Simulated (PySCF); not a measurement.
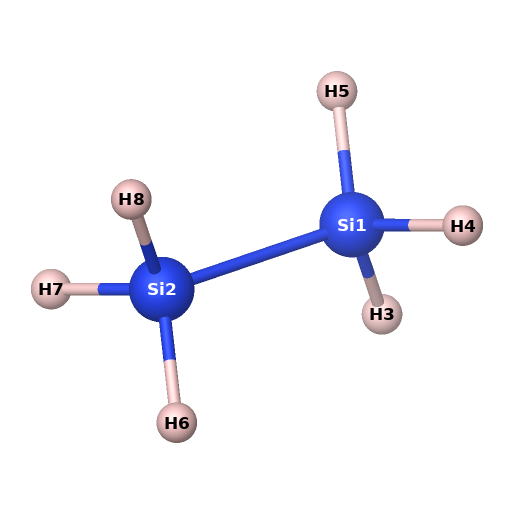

Numbered structure. Computed geometry: PBE0-D4/def2-TZVP optimisation. No frequency run is at hand to confirm it as a minimum.

Give the bond lengths.

```csv
bond,length (Å)
Si1–Si2,2.339
Si1–H3,1.488
Si1–H4,1.488
Si1–H5,1.488
Si2–H6,1.488
Si2–H7,1.488
Si2–H8,1.488
```

Time and hardware: the PBE0-D4/def2-TZVP relaxation behind this (8 atoms in its input) took 74 s of wall time on 4 threads of Arm Neoverse V2. The host was shared, so the time is rough.
